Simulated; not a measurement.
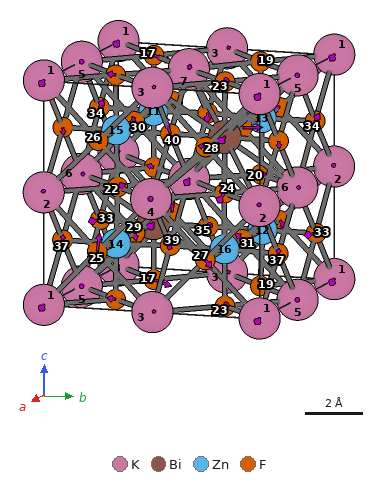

A relaxation of a defect cell of composition K₈Bi₂Zn₆F₂₄. The starting structure is drawn; purple arrows show the displacements, at their true length.

Style: ball-and-stick. Shown: the cell of the calculation, slightly off an axis.

Computed with DFT, PBEsol, PAW, plane waves. Settings: plane-wave cutoff 420 eV; k-point mesh 1 × 1 × 1; mesh shifted by (0.25, 0.25, 0.25); collinear spin; atoms relaxed in a fixed cell; force threshold 0.03 eV/Å; at most 80 steps.

Question: Which element moves most?

Answer: Fluorine: up to 0.76 Å, against 0.55 Å for bismuth.

Question: What did the optimiser do to the structure, and how much energy did it gain?

Answer: The energy falls by 6.703 eV per cell of the calculation in 10 geometry steps. The largest force component goes from 5.5 to 0.01 eV/Å. The atom that moves furthest is an F atom (0.76 Å along [−1 3 0]). Largest moves by element: F 0.76 Å, Bi 0.55 Å, K 0.49 Å, Zn 0.08 Å. The lattice vectors keep their values. Some distances before and after: F–K 2.830 → 3.790 Å, F–K 2.859 → 3.785 Å, F–K 2.879 → 3.786 Å, F–K 2.900 → 3.788 Å. Bond angles that change, for instance: Bi–F–Zn 178.8° → 131.6°, Bi–F–Zn 179.5° → 132.8°, Bi–F–Zn 178.1° → 131.9°. The program noted that the starting moments weren't kept. The run may lie on a higher electronic state than the lowest, so the end point isn't shown to be the ground-state structure.

Limits of the set-up: the periodic images lie only 8.1 Å apart, so the values are limited by the cell's size.

Run time: the PBEsol relaxation behind this (40 atoms in its input) took 94 s on 7 threads of Arm Neoverse V2. Launch command: `dft run in.yaml --threads 7 --pin off --max-ram 13300MiB --runs-dir r --events-out ev --progress --plain`. The host was shared, so the time is rough. The program was a development build.
